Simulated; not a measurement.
# P interstitial in InP: how the atoms around it move

A P interstitial in InP, a crystal with space group F4̄3m: charge state +1, in a supercell of 55 atoms. The atoms were relaxed with r²SCAN.

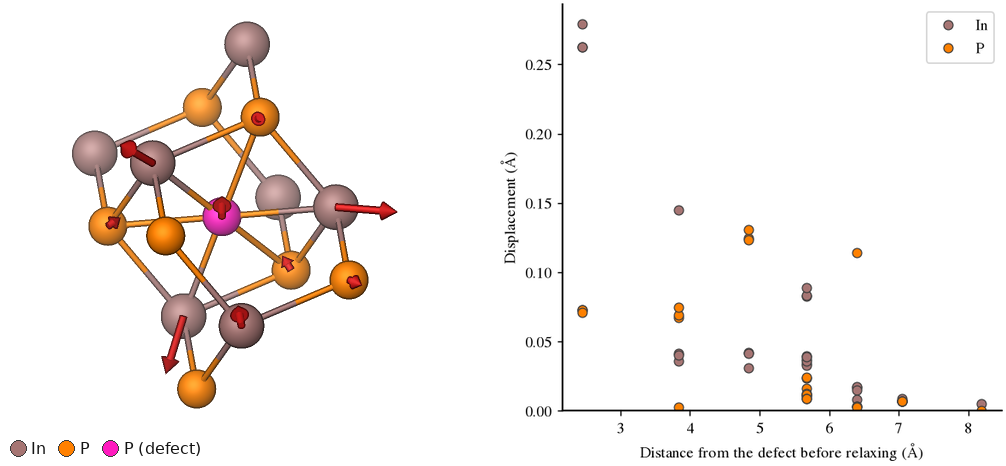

Left: the surroundings of the defect before relaxing, with arrows 5 times as long as the displacements. Right: how far each other atom moves.

The nearest neighbours of the P atom are three P and three In. Some of them move toward it and others away: P from 2.45 Å to 2.37–2.39 Å; In from 2.45 Å to 2.74–2.75 Å. P itself leaves the site's centre by 0.14 Å. The largest displacement of another atom is 0.28 Å; beyond 6.3 Å, half the shortest distance between a defect and its periodic image, no atom moves by more than 0.12 Å.

Cost of the run (relaxation of atoms, r2SCAN, In27P28, 55 atoms, charge +1, k-mesh 2×2×2, cutoff 500 eV): 12 min of wall time on 4 threads of Arm Neoverse V2, shared host.
